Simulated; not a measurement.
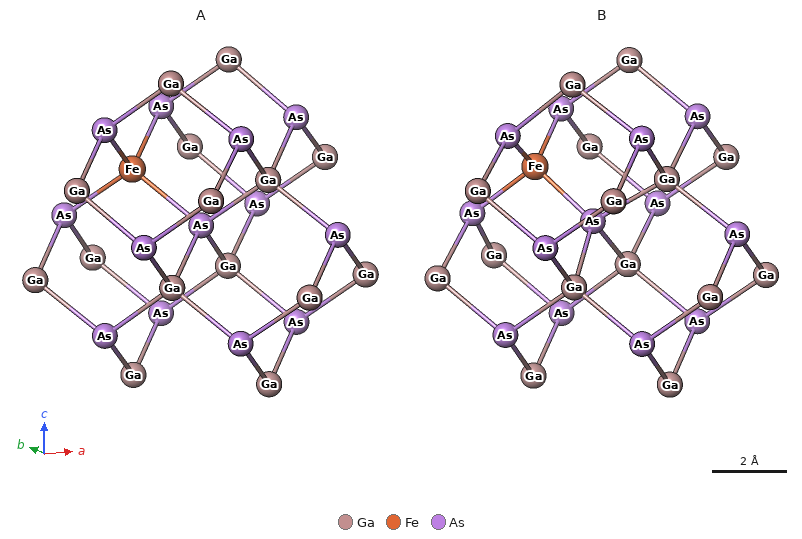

Two geometries of a defect cell of composition Ga31FeAs32 (cell charge −1), drawn at one scale. One is the start of a relaxation, the other its converged end. Style: ball-and-stick. Shown: the atoms within 5.0 Å of the atom that moves most (axes of the cell of the calculation (origin shifted)), slightly off an axis.

Computed with DFT, PBEsol, PAW, plane waves. Set-up: plane-wave cutoff 420 eV; k-point mesh 1 × 1 × 1; mesh shifted by (0.25, 0.25, 0.25); no spin polarisation; atoms relaxed in a fixed cell; force threshold 0.03 eV/Å; at most 80 steps.

Q: Which of the two is the end point?

A: Structure B is the relaxed one. The atoms of the start lie slightly off their symmetric places, so part of the fall in energy undoes that. The energy falls by 1.149 eV per cell of the calculation in 4 geometry steps. Largest force component: 1.6 eV/Å at the start, 0.012 eV/Å at the end. An As atom moves most: 0.28 Å along [−2 1 1]. By element the largest moves are As 0.28 Å, Fe 0.11 Å, Ga 0.11 Å. The cell stays as it was. Some distances before and after: As–Fe 2.467 → 2.242 Å, As–Fe 2.458 → 2.269 Å, As–Fe 2.418 → 2.243 Å, As–Ga 2.404 → 2.501 Å. Bond angles that change, for instance: Ga–As–Fe 108.6° → 120.8°, Ga–As–Ga 110.4° → 102.5°, As–Ga–As 109.1° → 116.3°. Cost: 5 s on 1 × NVIDIA GB200 with 8 threads of Arm Neoverse-V2, peak memory 2.1 GiB.

Limits of the set-up: an element that often carries a moment was run without spin polarisation; the cell is charged, on a uniform background, and energies carry no finite-size correction.
